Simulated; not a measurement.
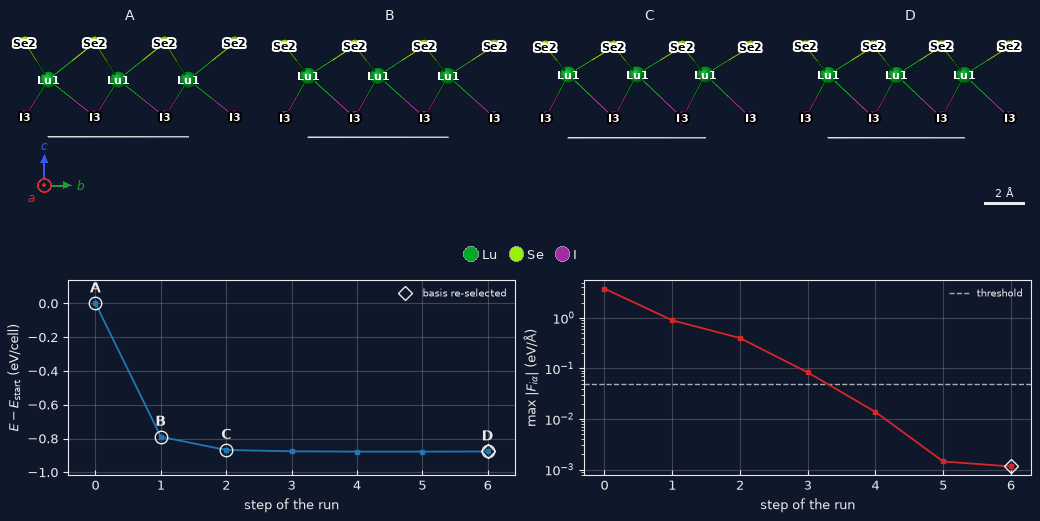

Frames of a relaxation of a slab of composition LuSeI (coarse preliminary run), marked on the history of the run. A ball-and-stick model of the 1 × 2 repeat of the cell, outlined in the plane, without the vacuum, seen along the a axis.

Level of theory: DFT PBE+D3(BJ), scalar-relativistic, plane waves, PAW. Set-up: plane-wave cutoff 420 eV; k-point mesh 6 × 6 × 1; occupations gaussian; smearing width 0.1 eV; no spin polarisation; cell and atoms relaxed; force threshold 0.05 eV/Å; at most 80 steps.

What happens along the run?

The energy falls by 0.876 eV per cell of the calculation in 5 accepted moves (6 points after the start). The largest force component goes from 3.8 to 0.0012 eV/Å. At 1 point the geometry stayed and the basis and grid were re-selected for the new cell (energy shift of 0.8 meV per cell of the calculation at most each time). The largest move relative to the cell and the layer's centre is that of Lu1, 0.24 Å along the normal (+c). Largest moves by element: Lu 0.24 Å, Se 0.19 Å, I 0.05 Å. In the plane the drawn cell goes a 4.094 → 3.979 Å (−2.8 %), b 8.188 → 7.958 Å (−2.8 %). Near-neighbour distances that change, for instance: Lu1–Se2 3.022 → 2.721 Å, Lu1–I3 3.022 → 3.158 Å. Among the angles between lasting bonds that change: Se2–Lu1–Se2 85.3° → 94.0°, Lu1–Se2–Lu1 85.3° → 94.0°, I3–Lu1–I3 85.3° → 78.1°. The run took 80 s on 2 threads of Arm Neoverse N1 (shared host), peak memory 0.7 GiB. From step 0 to 1: Lu1 moves most (0.20 Å), energy −0.790 eV per cell of the calculation. From step 1 to 2: Lu1 moves most (0.07 Å), energy −77.9 meV per cell of the calculation. From step 2 to 6: Lu1 moves most (0.03 Å), energy −9.0 meV per cell of the calculation.
